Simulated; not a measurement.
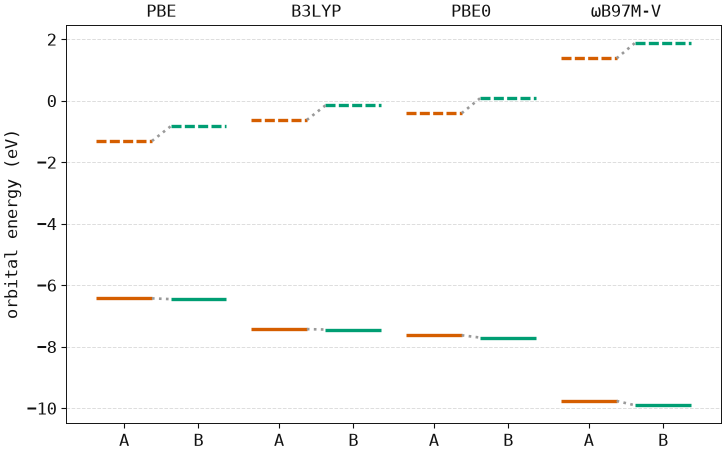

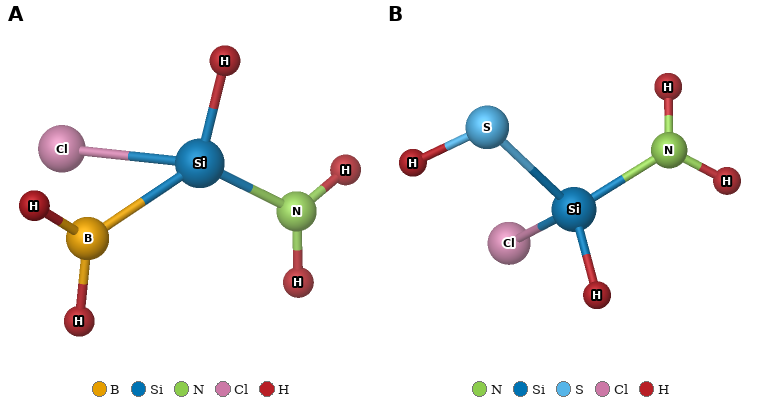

One change: A, BSiNH₅Cl (SMILES B[Si@@H](N)Cl), becomes B, SiNH₄SCl (SMILES N[Si@@H](S)Cl). BH₂ on Si is replaced by SH. HOMO (solid) and LUMO (dashed) computed in def2-TZVPP at PBE0-D4/def2-TZVP geometries, both minima by their frequencies, gas phase. Empty levels above zero depend strongly on the basis.

What does the change do to HOMO and LUMO?

Answer. PBE: the HOMO falls by 0.02 eV, the LUMO rises by 0.47 eV, and the separation goes from 5.12 to 5.62 eV. B3LYP: the HOMO hardly moves, the LUMO rises by 0.47 eV, and the separation goes from 6.80 to 7.29 eV. PBE0: the HOMO falls by 0.08 eV, the LUMO rises by 0.49 eV, and the separation goes from 7.22 to 7.79 eV. ωB97M-V: the HOMO falls by 0.14 eV, the LUMO rises by 0.51 eV, and the separation goes from 11.14 to 11.79 eV.

Do the functionals agree on the effect?

Answer. They agree on the direction for both levels; the HOMO shift lies between −0.14 and −0.01 eV and the LUMO shift between 0.47 and 0.51 eV, while the separations themselves differ by up to 6.2 eV between functionals.
